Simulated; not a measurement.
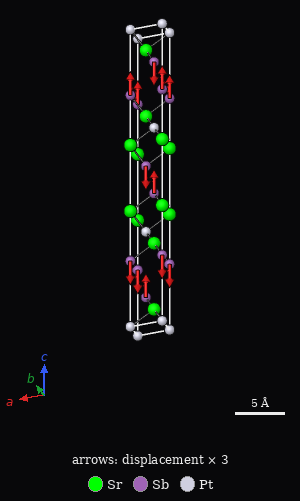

A relaxation of a crystal of Sr$_{2}$Sb$_{2}$Pt (built on the Bi2Te2S-166 type type). The starting structure is drawn; red arrows show the displacements (the part carried along by the change of the cell is left out), 3 times their true length.

Style: ball-and-stick. Shown: the conventional cell (3 times the calculation's cell), from a free direction. Lengths and directions refer to the drawn axes.

Level of theory: DFT, PBEsol, plane waves, PAW. Settings: plane-wave cutoff 420 eV; k-point mesh 6 × 6 × 6; occupations fermi dirac; smearing width 0.03 eV; no spin polarisation; cell and atoms relaxed; force threshold 0.01 eV/Å; at most 120 steps.

> Which element moves most?

Antimony: up to 0.85 Å, against 0.03 Å for strontium.

> What happened in the run?

The energy falls by 3.171 eV per cell of the calculation in 10 accepted moves (12 points after the start). The largest force component goes from 2.2 to 0.0019 eV/Å. The pressure goes from 2.64 to 0.00 GPa. The line search rejected the trial step at point 10 of the run, counted from 0. The SCF was repeated once at an unchanged geometry on a basis and grid sized afresh for the cell, which shifted the energy by 0.5 meV per cell of the calculation at most. The largest moves relative to the cell, 0.85 Å, are those of Sb atoms. Largest moves by element: Sb 0.85 Å, Sr 0.03 Å. Pt stays in place. Cell: a = b 4.265 → 4.276 Å (+0.3 %), c 31.187 → 30.301 Å (−2.8 %). Volume −2.3 %. Some distances before and after: Sb–Sb 4.193 → 2.935 Å, Sb–Sr 3.033 → 3.591 Å, Pt–Sr 3.010 → 2.969 Å. New near contacts form: Sb–Sb (4.19 → 2.94 Å). Among the angles between lasting bonds that change: Sr–Sb–Sr 89.4° → 73.1°, Sb–Sr–Sb 89.4° → 73.1°, Sb–Sr–Pt 179.4° → 167.2°. The space group stays R-3m (No. 166).

The PBEsol relaxation behind this (5 atoms in its input) took 3.1 min of wall time on 2 threads of Intel Xeon at 2.5 GHz (Skylake/Cascade Lake), with a peak memory of 0.58 GiB. Command: `dft run input.yaml --threads 2 --pin off --max-ram 2211MiB --backend cpu --events-out ev --progress --plain --runs-dir out`. The host was shared, and the program was a development build.
